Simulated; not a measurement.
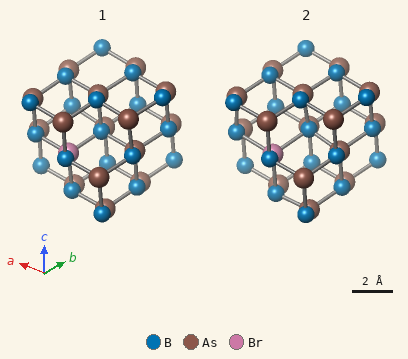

Two geometries of a defect cell of composition B32As31Br (cell charge +2), drawn at one scale. One is the start of a relaxation, the other its converged end. A ball-and-stick model of the atoms within 5.0 Å of the atom that moves most (axes of the cell of the calculation (origin shifted)), seen from a free direction.

All numbers below come from DFT, PBEsol, PAW, plane waves. Settings: plane-wave cutoff 420 eV; k-point mesh 1 × 1 × 1; mesh shifted by (0.25, 0.25, 0.25); no spin polarisation; atoms relaxed in a fixed cell; force threshold 0.03 eV/Å; at most 80 steps.

Q: Which of the two is the end point?

A: Structure 2 is the relaxed one. The largest move is that of a B atom, 0.21 Å along [−1 1 1]. By element the largest moves are B 0.21 Å, As 0.09 Å, Br 0.06 Å. The cell stays as it was. Some distances before and after: B–Br 2.035 → 2.276 Å, B–Br 2.090 → 2.281 Å, B–Br 2.105 → 2.220 Å, As–B 2.131 → 2.062 Å. Bond angles that change, for instance: B–As–B 110.4° → 103.6°, As–B–Br 110.1° → 103.8°, B–As–B 108.8° → 102.9°. After 5 geometry steps the energy has fallen by 1.391 eV per cell of the calculation. Largest force component: 1.3 eV/Å at the start, 0.013 eV/Å at the end. The run took 4.7 s on 1 × NVIDIA GB200 with 8 threads of Arm Neoverse-V2, peak memory 1.9 GiB.

Limits of the set-up: the cell is charged, on a uniform background, and energies carry no finite-size correction.
